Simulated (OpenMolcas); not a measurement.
# CH5OSn (charge +1): single-point calculation (part 1 of 2)

CH5OSn, charge +1, computed with CASPT2/ANO-RCC-VDZ, DKH2 (OpenMolcas 26.06).

The geometry is that of the parent species in another charge or spin state. The geometry comes from this level: GFN2-xTB.

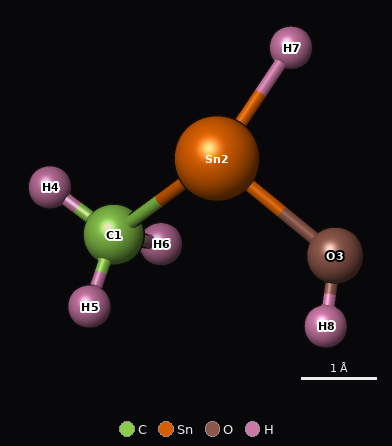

Fig. 1: The input geometry (ball-and-stick view, seen at a tilt; atoms are numbered from 1 in the order of the input). Sticks mark near contacts. Bond lengths as drawn: C–H 1.08 to 1.09 Å, C–Sn 2.35 Å, H–O 0.95 Å, H–Sn 1.91 Å and O–Sn 2.04 Å.

Input
```
&gateway
coord
8
angstrom
C       -0.875580       0.965130      -0.071450
Sn       1.268360       0.069770       0.264970
O        0.817530      -1.907630       0.490730
H       -0.814850       2.013300      -0.332560
H       -1.447950       0.826230       0.839820
H       -1.297050       0.386810      -0.884940
H        2.244950      -0.154450      -1.359240
H        0.104600      -2.199150       1.052660
basis=ANO-RCC-VDZ
group=NoSym
&seward
&rasscf
fileorb=$CurrDir/step2.RasOrb
spin=1
nactel=4 0 0
inactive=32
ras2=5
orblisting=Nothing
&caspt2
ipea=0.25
imaginary=0.2
```

Hardware: 1 thread of AMD EPYC (Zen 3), 176 GiB of memory available, shared host.

Run as:
```bash
export MOLCAS_MEM=1860
pymolcas step19.inp > step19.log
```

Log
```
--- Start Module: gateway ---

                                              &GATEWAY

                       available to each process: 1.9 GB of memory, 1 thread

++    Symmetry information:
      ---------------------

                    Character Table for C1

                             E
                    a        1  x, y, xy, Rz, z, xz, Ry, yz, Rx, I
--

++    Basis set information:
      ----------------------

      Basis set label: C.ANO-RCC...3S2P.

      Electronic valence basis set:
      ------------------
      Associated Effective Charge   6.000000 au
      Associated Actual Charge      6.000000 au
      Nuclear Model: Point charge

      Shell  nPrim  nBasis  Cartesian Spherical Contaminant
         s      14       3        X
         p       9       2        X

      Basis set label: SN.ANO-RCC...6S5P2D.

      Electronic valence basis set:
      ------------------
      Associated Effective Charge  50.000000 au
      Associated Actual Charge     50.000000 au
      Nuclear Model: Point charge

      Shell  nPrim  nBasis  Cartesian Spherical Contaminant
         s      22       6        X
         p      19       5        X
         d      13       2                 X

      Basis set label: O.ANO-RCC...3S2P.

      Electronic valence basis set:
      ------------------
      Associated Effective Charge   8.000000 au
      Associated Actual Charge      8.000000 au
      Nuclear Model: Point charge

      Shell  nPrim  nBasis  Cartesian Spherical Contaminant
         s      14       3        X
         p       9       2        X

      Basis set label: H.ANO-RCC...2S.

      Electronic valence basis set:
      ------------------
      Associated Effective Charge   1.000000 au
      Associated Actual Charge      1.000000 au
      Nuclear Model: Point charge

      Shell  nPrim  nBasis  Cartesian Spherical Contaminant
         s       8       2        X
--

++    Molecular structure info:
      -------------------------

                    ************************************************
                    **** Cartesian Coordinates / bohr, angstrom ****
                    ************************************************

     Center  Label                x              y              z                     x              y              z
        1      C1              -1.654606       1.823831      -0.135021             -0.875580       0.965130      -0.071450
        2      SN2              2.396853       0.131846       0.500721              1.268360       0.069770       0.264970
        3      O3               1.544908      -3.604898       0.927345              0.817530      -1.907630       0.490730
        4      H4              -1.539843       3.804586      -0.628447             -0.814850       2.013300      -0.332560
        5      H5              -2.736229       1.561348       1.587030             -1.447950       0.826230       0.839820
        6      H6              -2.451069       0.730965      -1.672294             -1.297050       0.386810      -0.884940
        7      H7               4.242341      -0.291868      -2.568591              2.244950      -0.154450      -1.359240
        8      H8               0.197665      -4.155791       1.989239              0.104600      -2.199150       1.052660

                    ***************************************
                    *    InterNuclear Distances / bohr    *
                    ***************************************

               1 C1            2 SN2           3 O3            4 H4            5 H5            6 H6
    1 C1       0.000000
    2 SN2      4.436362        0.000000
    3 O3       6.390354        3.856304        0.000000
    4 H4       2.044512        5.501056        8.175367        0.000000
    5 H5       2.050430        5.438021        6.741915        3.372209        0.000000
    6 H6       2.047418        5.346334        6.444041        3.371512        3.375507        0.000000
    7 H7       6.721044        3.606388        5.520316        7.347023        8.330908        6.830174
    8 H8       6.610543        5.043406        1.801711        8.557968        6.438571        6.656050

               7 H7            8 H8
    7 H7       0.000000
    8 H8       7.215478        0.000000

                    *******************************************
                    *    InterNuclear Distances / angstrom    *
                    *******************************************

               1 C1            2 SN2           3 O3            4 H4            5 H5            6 H6
    1 C1       0.000000
    2 SN2      2.347621        0.000000
    3 O3       3.381629        2.040668        0.000000
    4 H4       1.081909        2.911033        4.326218        0.000000
    5 H5       1.085041        2.877677        3.567668        1.784496        0.000000
    6 H6       1.083447        2.829158        3.410040        1.784127        1.786241        0.000000
    7 H7       3.556623        1.908418        2.921225        3.887877        4.408527        3.614372
    8 H8       3.498149        2.668856        0.953425        4.528682        3.407145        3.522230

               7 H7            8 H8
    7 H7       0.000000
    8 H8       3.818266        0.000000

                    **************************************
                    *    Valence Bond Angles / degree    *
                    **************************************
                          Atom centers                 Phi
                      4 H4       1 C1       5 H5       110.87
                      4 H4       1 C1       6 H6       110.96
                      5 H5       1 C1       6 H6       110.92
--

            Nuclear Potential Energy            252.01543663 au

--- Stop Module: gateway /rc=_RC_ALL_IS_WELL_ ---

--- Start Module: seward ---

                                              &SEWARD

                       available to each process: 1.9 GB of memory, 1 thread

               SEWARD will generate:
                  Multipole Moment integrals up to order  2
                  Kinetic Energy integrals
                  Nuclear Attraction integrals (point charge)
                  One-Electron Hamiltonian integrals
                  Velocity integrals
                  Relativistic Douglas-Kroll-Hess integrals:
                    - Parametrization         : EXP
                    - DKH order of Hamiltonian: 2
                    - DKH order of Properties : 0
                         - multipole moment operators
                         - electric potential operators
                         - contact operators
                  Orbital angular momentum around (  1.8958  -0.1197   0.4704 )
                  Velocity quadrupole around (  1.8958  -0.1197   0.4704 )
                  Atomic mean-field integrals
                  Two-Electron Repulsion integrals

                   Integrals are discarded if absolute value <: 1.00E-14
                   Integral cutoff threshold is set to       <: 1.00E-16

            Nuclear Potential Energy            252.01543663 au

      Basis set specifications :
      Symmetry species         a
      Basis functions           59

--- Stop Module: seward /rc=_RC_ALL_IS_WELL_ ---
--- Module seward spent 8 seconds ---

--- Start Module: rasscf ---

                                              &RASSCF

                       available to each process: 1.9 GB of memory, 1 thread

      Header of the ONEINT file:
      --------------------------

      OrdInt status: non-squared

      Cartesian coordinates in angstrom:
      -----------------------------------------------------
      No.  Label        X            Y            Z
      -----------------------------------------------------
       1   C1        -0.87558000   0.96513000  -0.07145000
       2   SN2        1.26836000   0.06977000   0.26497000
       3   O3         0.81753000  -1.90763000   0.49073000
       4   H4        -0.81485000   2.01330000  -0.33256000
       5   H5        -1.44795000   0.82623000   0.83982000
       6   H6        -1.29705000   0.38681000  -0.88494000
       7   H7         2.24495000  -0.15445000  -1.35924000
       8   H8         0.10460000  -2.19915000   1.05266000
      -----------------------------------------------------
      Nuclear repulsion energy =  252.01543663

++    Wave function specifications:
      -----------------------------

      Number of closed shell electrons          64
      Number of electrons in active shells       4
      Max number of holes in RAS1 space          0
      Max nr of electrons in RAS3 space          0
      Number of inactive orbitals               32
      Number of active orbitals                  5
      Number of secondary orbitals              22
      Spin quantum number                      0.0
      State symmetry                             1
--

++    Orbital specifications:
      -----------------------

      Symmetry species                           1
                                                 a
      Frozen orbitals                            0
      Inactive orbitals                         32
      Active orbitals                            5
      RAS1 orbitals                              0
      RAS2 orbitals                              5
      RAS3 orbitals                              0
      Secondary orbitals                        22
      Deleted orbitals                           0
      Number of basis functions                 59
--

++    CI expansion specifications:
      ----------------------------

      Number of CSFs                            50
      Number of spin combinations               55
      Number of determinants                   100
      Number of root(s) required                 1
      Root chosen for geometry opt.              1
      CI root used                               1

      highest root included in the CI            1
      max. size of the explicit Hamiltonian     50
--

++    Optimization specifications:
      ----------------------------

      RASSCF algorithm: Conventional
      Maximum number of macro iterations       200
      Maximum number of SX iterations          100
      Threshold for RASSCF energy            1.000E-08
      Threshold for max MO rotation          1.000E-01
      Threshold for max BLB element          1.000E-04
      Level shift parameter                  5.000E-01
      Make Quasi-Newton update
--

      The MO-coefficients are taken from the file:
      step2.RasOrb
      Title: RASSCF average (pseudo-natural) orbitals

      Total molecular charge    1.00

      ************************************************************************************************************************
      *                                            Wave function control section                                             *
      ************************************************************************************************************************

                                         RASSCF iterations: Energy and convergence statistics
                                         ----------------------------------------------------
```

Run time: the OpenMolcas run behind this (8 atoms in its input) took 16 s of wall time on one thread of AMD EPYC 7R43 (Zen 3). The machine was shared with other jobs, which can slow a run.
